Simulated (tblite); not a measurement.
# Geometry relaxation, with input and output: C3H15BN2Si3 (part 1 of 3)

The run: geometry relaxation of C3H15BN2Si3. Method and program: GFN2-xTB geometry optimisation, gas phase (tblite 0.8.0).

It belongs to a series of runs on one base structure; here: H on C replaced by NHSiH3.

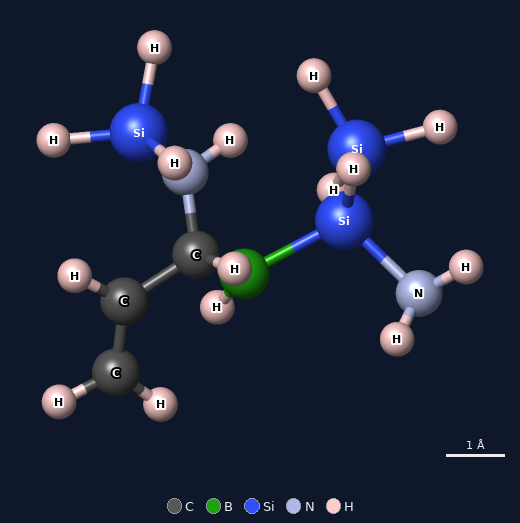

*The structure as given in the input (ball-and-stick view, seen at a tilt).*

## Input file
```
{"job": {"kind": "relax", "xc": "GFN2-xTB", "basis": "xTB"}, "charge": 0, "multiplicity": 1}
C     -2.545400    -0.230100    -2.092400
C     -2.355200     0.018500    -0.808500
C     -1.089500    -0.213100    -0.076300
B      0.194900     0.002800    -1.015900
Si     1.871400    -0.463900    -0.128600
N      2.537100    -1.922000    -0.946400
Si     3.315400     1.231400    -0.132200
N     -0.865900     0.652000     1.051500
Si    -2.073300     0.551600     2.328200
H     -1.796400    -0.624100    -2.749400
H     -3.547100    -0.020800    -2.528800
H     -3.205300     0.408300    -0.246100
H     -1.053400    -1.259600     0.276400
H      0.136700     0.554300    -2.048700
H      1.634900    -0.827600     1.270300
H      3.079200    -2.442700    -0.231800
H      1.743900    -2.464500    -1.324800
H      3.440000     1.866300    -1.436000
H      2.938800     2.182500     0.935000
H      4.629000     0.667400     0.274300
H      0.104200     0.726500     1.371100
H     -2.330000    -0.852300     2.649800
H     -1.471900     1.161000     3.550200
H     -3.304000     1.318000     2.066700
```

The first line tells a small driver script what to run in tblite; the rest is the geometry in Å.

Command:
```bash
OMP_NUM_THREADS=1 python <driver script> task.json out
```

## Output
```
step      E/eV     max force
  0    -714.67623    2.053
  1    -714.90574    0.779
  2    -714.97645    0.494
  3    -715.01207    0.609
  4    -715.06693    0.748
  5    -715.11216    0.469
  6    -715.14079    0.362
  7    -715.16265    0.468
  8    -715.18246    0.480
  9    -715.19829    0.312
 10    -715.21055    0.243
 11    -715.22094    0.227
 12    -715.23125    0.360
 13    -715.24150    0.356
 14    -715.24988    0.208
 15    -715.25552    0.128
 16    -715.26013    0.136
 17    -715.26544    0.203
 18    -715.27122    0.184
 19    -715.27717    0.167
 20    -715.28325    0.181
 21    -715.28940    0.180
 22    -715.29540    0.200
 23    -715.30080    0.148
 24    -715.30551    0.128
 25    -715.31041    0.140
 26    -715.31610    0.189
 27    -715.32167    0.215
 28    -715.32693    0.228
 29    -715.33199    0.227
 30    -715.33956    0.219
 31    -715.35000    0.228
 32    -715.36034    0.263
 33    -715.37051    0.285
 34    -715.37973    0.245
 35    -715.36439    1.201
 36    -715.39260    0.211
 37    -715.39867    0.171
 38    -715.41788    0.415
 39    -715.42410    0.209
 40    -715.43200    0.187
 41    -715.43862    0.162
 42    -715.44391    0.183
 43    -715.44786    0.151
 44    -715.45079    0.115
 45    -715.45268    0.147
 46    -715.45474    0.152
 47    -715.45697    0.126
 48    -715.45968    0.116
 49    -715.46107    0.097
 50    -715.46287    0.118
 51    -715.46462    0.129
 52    -715.46696    0.122
 53    -715.46952    0.133
 54    -715.47237    0.133
 55    -715.47523    0.123
 56    -715.47799    0.130
 57    -715.48071    0.128
 58    -715.48336    0.105
 59    -715.48584    0.120
 60    -715.48845    0.123
 61    -715.49162    0.115
 62    -715.49514    0.120
 63    -715.49847    0.139
 64    -715.50092    0.119
 65    -715.50323    0.167
 66    -715.50530    0.105
 67    -715.50868    0.100
 68    -715.51030    0.111
 69    -715.51312    0.157
 70    -715.51581    0.174
 71    -715.51971    0.125
 72    -715.52389    0.164
 73    -715.52736    0.170
 74    -715.52908    0.266
 75    -715.53215    0.130
 76    -715.53497    0.114
 77    -715.53809    0.138
 78    -715.54129    0.131
 79    -715.54474    0.150
 80    -715.54787    0.100
 81    -715.55087    0.116
 82    -715.55433    0.125
 83    -715.55860    0.137
 84    -715.56321    0.140
 85    -715.56671    0.221
 86    -715.57075    0.149
 87    -715.57347    0.150
 88    -715.57761    0.143
 89    -715.58374    0.186
 90    -715.58916    0.165
 91    -715.59241    0.116
 92    -715.59462    0.123
 93    -715.59653    0.151
 94    -715.59926    0.126
 95    -715.60278    0.084
 96    -715.60433    0.123
 97    -715.60596    0.128
 98    -715.60725    0.118
 99    -715.60943    0.159
100    -715.61210    0.206
101    -715.61559    0.239
102    -715.61875    0.180
103    -715.61545    0.398
104    -715.62293    0.135
105    -715.62469    0.078
106    -715.62780    0.143
107    -715.62955    0.138
108    -715.63229    0.099
109    -715.63454    0.104
110    -715.63658    0.122
111    -715.63793    0.073
112    -715.63879    0.127
113    -715.63994    0.085
114    -715.64117    0.073
115    -715.64284    0.076
116    -715.64439    0.077
117    -715.64579    0.084
118    -715.64734    0.082
119    -715.64860    0.107
120    -715.64983    0.087
121    -715.65114    0.075
122    -715.65257    0.070
123    -715.65343    0.078
124    -715.65409    0.069
125    -715.65485    0.053
126    -715.65544    0.070
127    -715.65606    0.059
128    -715.65660    0.055
129    -715.65705    0.043
130    -715.65738    0.070
131    -715.65756    0.075
132    -715.65790    0.034
133    -715.65820    0.039
134    -715.65850    0.043
135    -715.65879    0.040
136    -715.65906    0.035
137    -715.65935    0.035
138    -715.65962    0.039
139    -715.65990    0.036
140    -715.66022    0.042
141    -715.66056    0.040
142    -715.66084    0.031
143    -715.66107    0.032
144    -715.66131    0.041
145    -715.66161    0.044
146    -715.66197    0.040
147    -715.66234    0.036
148    -715.66265    0.032
149    -715.66289    0.032
150    -715.66310    0.029
151    -715.66328    0.030
152    -715.66344    0.033
153    -715.66362    0.032
154    -715.66380    0.038
155    -715.66398    0.030
156    -715.66413    0.028
157    -715.66430    0.044
158    -715.66452    0.052
159    -715.66480    0.051
160    -715.66511    0.043
161    -715.66544    0.038
162    -715.66583    0.044
163    -715.66636    0.048
164    -715.66699    0.051
165    -715.66762    0.051
166    -715.66822    0.049
167    -715.66890    0.060
168    -715.66977    0.077
169    -715.67067    0.071
170    -715.67127    0.048
171    -715.67168    0.053
172    -715.67204    0.058
173    -715.67253    0.051
174    -715.67313    0.029
175    -715.67341    0.034
176    -715.67370    0.037
177    -715.67397    0.040
178    -715.67435    0.046
179    -715.67480    0.045
180    -715.67522    0.040
181    -715.67558    0.037
182    -715.67592    0.037
183    -715.67618    0.032
184    -715.67635    0.032
185    -715.67649    0.035
186    -715.67663    0.026
187    -715.67676    0.034
188    -715.67695    0.033
189    -715.67712    0.023
190    -715.67725    0.026
191    -715.67737    0.022
192    -715.67750    0.028
193    -715.67764    0.025
194    -715.67777    0.024
195    -715.67786    0.023
196    -715.67792    0.018
197    -715.67797    0.020
198    -715.67804    0.015
199    -715.67811    0.020
200    -715.67819    0.022
201    -715.67827    0.023
202    -715.67836    0.025
203    -715.67846    0.023
204    -715.67858    0.029
205    -715.67873    0.033
206    -715.67892    0.038
207    -715.67915    0.040
208    -715.67940    0.040
209    -715.67965    0.040
210    -715.67992    0.037
211    -715.68017    0.041
212    -715.68043    0.035
213    -715.68062    0.031
214    -715.68079    0.032
215    -715.68092    0.037
216    -715.68106    0.030
217    -715.68120    0.025
218    -715.68130    0.021
219    -715.68138    0.024
220    -715.68145    0.016
221    -715.68154    0.020
222    -715.68166    0.024
223    -715.68174    0.018
224    -715.68179    0.013
225    -715.68183    0.014
226    -715.68188    0.018
227    -715.68193    0.017
228    -715.68198    0.013
229    -715.68202    0.012
230    -715.68206    0.014
231    -715.68211    0.019
232    -715.68218    0.021
233    -715.68227    0.018
234    -715.68236    0.018
235    -715.68245    0.020
236    -715.68257    0.029
237    -715.68273    0.035
238    -715.68294    0.031
239    -715.68316    0.030
240    -715.68332    0.032
241    -715.68347    0.030
242    -715.68367    0.035
243    -715.68387    0.034
244    -715.68404    0.029
245    -715.68417    0.026
246    -715.68431    0.024
247    -715.68442    0.020
248    -715.68452    0.019
249    -715.68460    0.021
250    -715.68471    0.024
251    -715.68480    0.022
252    -715.68491    0.020
253    -715.68501    0.026
254    -715.68511    0.020
255    -715.68516    0.014
256    -715.68519    0.011
257    -715.68520    0.010
258    -715.68523    0.012
259    -715.68528    0.013
260    -715.68535    0.018
261    -715.68542    0.016
262    -715.68547    0.016
263    -715.68553    0.016
264    -715.68560    0.019
265    -715.68571    0.027
266    -715.68583    0.025
267    -715.68593    0.026
268    -715.68601    0.025
269    -715.68607    0.023
270    -715.68613    0.031
271    -715.68620    0.025
272    -715.68626    0.010
273    -715.68629    0.010
```

## Trajectory as extended XYZ (Å, eV, eV/Å), 20 of the 274 frames kept, from step=0 to step=273
```
24
Properties=species:S:1:pos:R:3:forces:R:3 step=0 energy=-714.67623
C    -2.5454   -0.2301   -2.0924   -1.2430   0.2800  -0.1650
C    -2.3552    0.0185   -0.8085   -0.8680   0.1800   0.1190
C    -1.0895   -0.2131   -0.0763    1.3590  -0.3730  -1.2530
B     0.1949    0.0028   -1.0159    0.2340  -0.0080   0.3030
Si    1.8714   -0.4639   -0.1286   -0.6610  -1.3380  -1.1020
N     2.5371   -1.9220   -0.9464   -0.5590   0.3720   1.0920
Si    3.3154    1.2314   -0.1322    1.2270   0.4450   0.4810
N    -0.8659    0.6520    1.0515   -0.9640   0.7520   1.6490
Si   -2.0733    0.5516    2.3282    0.8760   0.5650   0.3630
H    -1.7964   -0.6241   -2.7494    0.0610  -0.0570  -0.0610
H    -3.5471   -0.0208   -2.5288    0.9850  -0.2950   0.2230
H    -3.2053    0.4083   -0.2461    0.3150  -0.0410   0.0060
H    -1.0534   -1.2596    0.2764   -0.3590  -0.2650  -0.0810
H     0.1367    0.5543   -2.0487   -0.0870  -0.0590   0.0940
H     1.6349   -0.8276    1.2703    0.0020  -0.2300   0.4930
H     3.0792   -2.4427   -0.2318   -0.5830   0.0310  -1.1100
H     1.7439   -2.4645   -1.3248    1.0230  -0.0420   0.4190
H     3.4400    1.8663   -1.4360    0.0740   0.2140   0.0210
H     2.9388    2.1825    0.9350    0.1150   0.0580  -0.2750
H     4.6290    0.6674    0.2743   -0.1400   0.3570  -0.1520
H     0.1042    0.7265    1.3711   -0.6990  -0.1000  -0.3740
H    -2.3300   -0.8523    2.6498   -0.2150  -0.1150  -0.0620
H    -1.4719    1.1610    3.5502   -0.0490  -0.1350  -0.4380
H    -3.3040    1.3180    2.0667    0.1570  -0.1950  -0.1920
24
Properties=species:S:1:pos:R:3:forces:R:3 step=14 energy=-715.24988
C    -2.6429   -0.2232   -2.0957    0.0120  -0.0380  -0.0030
C    -2.4258    0.0635   -0.8251   -0.0360   0.0820  -0.0840
C    -1.1135   -0.1768   -0.1275   -0.1010  -0.0610  -0.0310
B     0.2179    0.0047   -0.9765   -0.1710  -0.0310   0.0220
Si    1.8668   -0.5438   -0.1007    0.1210   0.0870   0.1450
N     2.4943   -1.9721   -0.8624    0.0580   0.0920  -0.0750
Si    3.4265    1.1897   -0.0860    0.0750   0.0750  -0.0220
N    -1.0004    0.6418    1.0817   -0.0110  -0.0080   0.0020
Si   -2.0913    0.5396    2.4053    0.0320   0.0150  -0.0330
H    -1.8549   -0.6277   -2.7077    0.0030  -0.0380  -0.0950
H    -3.5928   -0.0796   -2.5849    0.0290   0.0180   0.1160
H    -3.2223    0.4580   -0.2110    0.0550   0.0390   0.0000
H    -1.1578   -1.2448    0.1781   -0.0260  -0.0390   0.0210
H     0.1510    0.5234   -2.0193    0.0730   0.0070  -0.1050
H     1.6439   -0.8854    1.3443    0.0430  -0.0160  -0.0290
H     3.2156   -2.5050   -0.4065    0.0160  -0.0070  -0.0580
H     1.8742   -2.5808   -1.3701    0.0490  -0.0430   0.0390
H     3.5326    1.9331   -1.3493   -0.0050  -0.0990  -0.0310
H     3.0410    2.2493    0.8620    0.0010  -0.0890   0.0530
H     4.8049    0.8223    0.2606   -0.0510  -0.0200   0.0090
H    -0.0378    0.8344    1.3100   -0.0510   0.0630  -0.0110
H    -2.4484   -0.8466    2.7274   -0.0440  -0.0570   0.0460
H    -1.3865    1.1726    3.5107    0.0220   0.0450   0.0800
H    -3.3060    1.2734    2.0502   -0.0950   0.0240   0.0440
24
Properties=species:S:1:pos:R:3:forces:R:3 step=29 energy=-715.33199
C    -2.7146   -0.2360   -2.1381    0.0610   0.0610   0.0690
C    -2.4313    0.1254   -0.8982   -0.0140  -0.1030   0.0980
C    -1.1643   -0.2011   -0.1386    0.0070   0.0090   0.0810
B     0.2265   -0.0784   -0.9034   -0.1050   0.0150  -0.0370
Si    1.9238   -0.5440   -0.0433   -0.1360  -0.0870   0.1600
N     2.6050   -1.8599   -0.9562   -0.0070  -0.0420  -0.0250
Si    3.5107    1.1364   -0.0639   -0.0490   0.0260  -0.0220
N    -1.0913    0.5527    1.1152    0.1680   0.0160   0.0890
Si   -2.1518    0.5340    2.4655   -0.0300  -0.0290  -0.0720
H    -2.0022   -0.7428   -2.7699    0.0130  -0.0350   0.0730
H    -3.6726   -0.0317   -2.5908    0.0760   0.0590   0.0630
H    -3.1699    0.6303   -0.2886   -0.0140   0.0460  -0.1070
H    -1.2725   -1.2734    0.1308   -0.0350   0.0460   0.0080
H     0.2104    0.3442   -1.9926    0.0010  -0.0190  -0.1380
H     1.7780   -0.9709    1.3824   -0.0170   0.0010  -0.0090
H     3.4264   -2.3195   -0.5982    0.0570   0.0260  -0.0300
H     1.9720   -2.5607   -1.3060    0.0070  -0.0550  -0.0330
H     3.5873    1.8083   -1.3583    0.0210   0.0820  -0.0960
H     3.1167    2.1643    0.8979   -0.0250   0.1540   0.0890
H     4.8904    0.8113    0.2806    0.1030  -0.1100   0.0330
H    -0.2468    1.0982    1.2062   -0.1560  -0.0360  -0.0910
H    -2.5352   -0.8338    2.8432    0.0820  -0.0050  -0.0490
H    -1.3954    1.2107    3.5209   -0.0270  -0.0310  -0.0380
H    -3.4111    1.2560    2.2109    0.0210   0.0160  -0.0160
24
Properties=species:S:1:pos:R:3:forces:R:3 step=43 energy=-715.44786
C    -2.7101   -0.2168   -2.0898    0.0050   0.0180   0.0070
C    -2.4068    0.1953   -0.8736   -0.0290  -0.0450   0.0800
C    -1.1879   -0.2380   -0.0971    0.0300   0.0380   0.0420
B     0.1907   -0.2025   -0.8854    0.0150  -0.0210  -0.0500
Si    1.8839   -0.5727    0.0090    0.0140   0.0500  -0.1190
N     2.6375   -1.7866   -0.9854   -0.0280   0.0070  -0.0610
Si    3.4709    1.1274   -0.0302    0.0370   0.0120   0.0040
N    -1.0350    0.4823    1.1695   -0.0500   0.0740  -0.0220
Si   -2.1607    0.5112    2.4710   -0.0120  -0.0480   0.0020
H    -2.0746   -0.8993   -2.6304   -0.0450   0.0160  -0.0210
H    -3.5999    0.1237   -2.5894   -0.0150  -0.0440  -0.0590
H    -3.0719    0.8659   -0.3466    0.0360   0.0720  -0.0060
H    -1.3580   -1.2971    0.1691   -0.0360   0.0590   0.0640
H     0.1728    0.0695   -2.0259   -0.0260  -0.0230  -0.0050
H     1.7917   -1.0515    1.4061   -0.0250  -0.0390   0.1440
H     3.5950   -2.0461   -0.8238    0.0530  -0.0450   0.0270
H     2.1100   -2.5974   -1.2668    0.0400  -0.0040   0.0150
H     3.6372    1.7749   -1.3368   -0.0410   0.0080   0.0020
H     3.2089    2.2249    0.9108   -0.0260  -0.0290  -0.0070
H     4.8152    0.6365    0.2987   -0.0020   0.0040   0.0320
H    -0.5682    1.3635    1.0195    0.0840   0.0400  -0.0380
H    -2.4712   -0.8870    2.7607    0.0260  -0.0280   0.0120
H    -1.4447    1.2227    3.5313   -0.0010  -0.0570  -0.0260
H    -3.4365    1.2168    2.2430   -0.0050  -0.0170  -0.0170
```

Timing: the GFN2-xTB geometry optimisation behind this (24 atoms in its input) took 6 s of wall time on one thread of Arm Neoverse N1, with a peak memory of 0.19 GiB. The host was shared with other jobs, which can slow a run.
